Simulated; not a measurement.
**ClH3Sn···H2: density, localisation and related maps**

Input

```
crystal:
  periodic: [false, false, false]
  atoms:
    - { symbol: Sn, position_ang: [0.198506, 0.0, -0.046758] }
    - { symbol: Cl, position_ang: [0.320515, 0.0, 2.347706] }
    - { symbol: H, position_ang: [1.843269, 0.0, -0.511849] }
    - { symbol: H, position_ang: [-0.611511, 1.424748, -0.519856] }
    - { symbol: H, position_ang: [-0.611511, -1.424748, -0.519856] }
    - { symbol: H, position_ang: [-2.556762, 0.0, 0.991868] }
    - { symbol: H, position_ang: [-2.138305, 0.0, 1.576547] }
basis:
  gaussian: { orbitals: def2-SVP }
hamiltonian:
  xc: r2scan
  dispersion: d4
relax:
  f_tol: 0.03
  max_steps: 50
output:
  orbitals: {}
```

Launched as:

```sh
dft run input.yaml --threads 1 --pin off --max-ram 2048MiB --backend cpu --events-out ev --progress --plain --runs-dir out
```

The fields are those of the run's last geometry, not of the input's.

Core potentials replace the inner electrons of Sn.

The calculation used RKS r2SCAN-D4/def2-SVP.

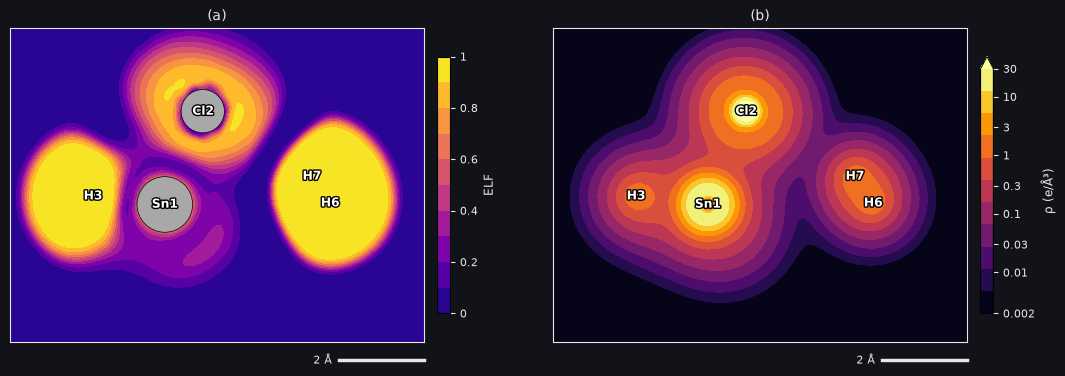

Figure 1. (a) ELF; (b) electron density on the plane of atoms Cl2, Sn1 and H3. Grey discs cover the atomic cores in the ELF map.

Interpret the plot.

Answer. The plane passes through Sn, Cl and H nuclei. Sn1···H7 (3.51 Å): the density falls to about 0.02 e/Å³ on the way; the ELF dips to about 0 between them (a non-bonded, intermolecular contact). Sn–Cl (2.37 Å): ρ is about 0.52 e/Å³ halfway; the ELF peaks at about 0.80 in the valence shell of Cl, 0.9 Å from its nucleus, and drops to about 0.15 between the two atoms. H–H (0.76 Å): ρ is about 1.7 e/Å³ halfway; the ELF peaks at about 1 between the atoms. Sn–H (1.71 Å): ρ at the midpoint is about 1.1 e/Å³; the ELF climbs to about 1 towards the hydrogen. The ELF also peaks beside Cl2, away from the bonds: lone-pair regions.

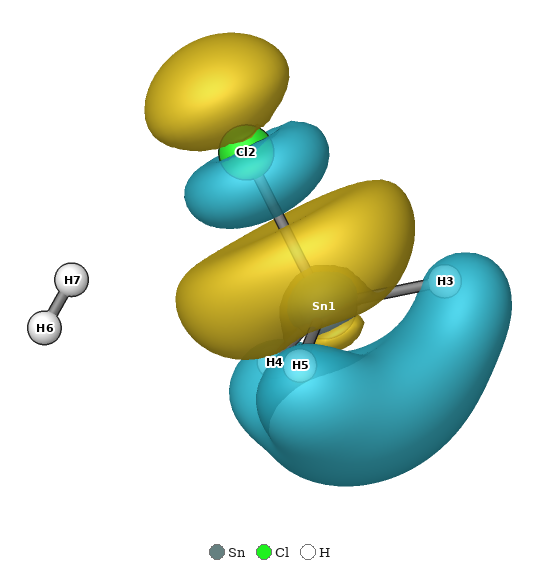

Figure 2. The LUMO at ±0.08 Å⁻³ᐟ² (yellow and cyan are the two phases), seen across its widest extent.

What is the character of this orbital?

Answer. By Hirshfeld shares it lies mainly on Sn1 (about 55 %) and Cl2 (about 25 %). Its energy is −1.36 eV.

The r2SCAN-D4/def2-SVP relaxation behind this (7 atoms in its input) needed 41 s on one thread of Arm Neoverse V2, with a peak memory of 0.11 GiB. The host was shared, so the time is rough. The program was a development build.
